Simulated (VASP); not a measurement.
# 2H-MoTe₂ bilayer: electron bands, by element

2H-MoTe₂ bilayer; a = 3.497 Å in the plane. Computed with PBE in VASP (a plane-wave cutoff of 350 eV and 12 × 12 × 1 k-points). The size of the dots shows how much of each state lies on each element, as shares of the weight projected on atoms.

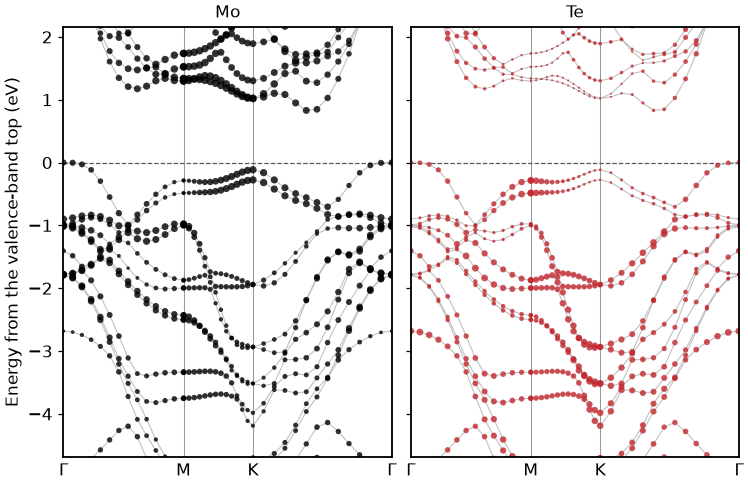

At the valence-band top, at Γ, 64 % of the weight lies on Mo and 36 % on Te. At the conduction-band bottom, between K and Γ (about 38 % of the way from K), 81 % of the weight lies on Mo and 19 % on Te. On the lines shown, the highest filled state is at Γ, the lowest empty one between K and Γ (about 38 % of the way from K). The gap between them is 0.83 eV and indirect; the smallest vertical gap is 1.14 eV, at K. Spin–orbit coupling is left out.

Measured cost: 16 s on 4 MPI ranks of AMD EPYC 9R45 (Zen 5), shared host (VASP, SCF and bands, PBE+D3(BJ), Te2Mo, 6 atoms, k-mesh 12×12×1, cutoff 350 eV).
